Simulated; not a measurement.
Structure: S, space group Fddd, 32 atoms in the cell, alpha type; a = 13.76 Å, b = 13.24 Å, c = 8.39 Å, α = 75.31°, β = 68.56°, γ = 36.13°.

DFT PBEsol, scalar-relativistic, plane waves, PAW, no spin polarisation, 4×4×4 k mesh, 600 eV cutoff, Gaussian smearing of 0.05 eV.

What will the band structure look like? The path is Γ–Y–T–Z–Γ–Σ0|U0–T|Y–C0|A0–Z.

A semiconductor. The gap along this path is 2.00 eV and indirect, from the valence-band top at Γ to the conduction-band bottom at Σ0; the smallest direct gap is 2.12 eV, at Γ. The top valence level at Γ is a single band, not degenerate (spin aside). The top valence band spans 0.4 eV and the lowest conduction band 0.2 eV. The direct gaps are 2.45 eV at Y, 2.12 eV at Γ and 2.38 eV at T.

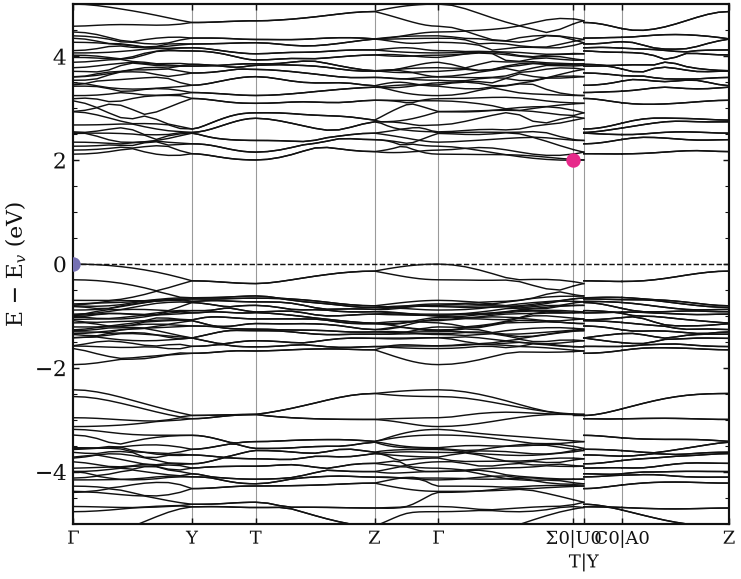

Band structure. Energies are counted from the top of the valence band.

Run time: the PBEsol single point behind this (32 atoms in its input) took 68 s of wall time on 16 threads of Intel Xeon 6975P-C (Granite Rapids), with a peak memory of 21 GiB. The host was shared with other jobs. The program was a development build.
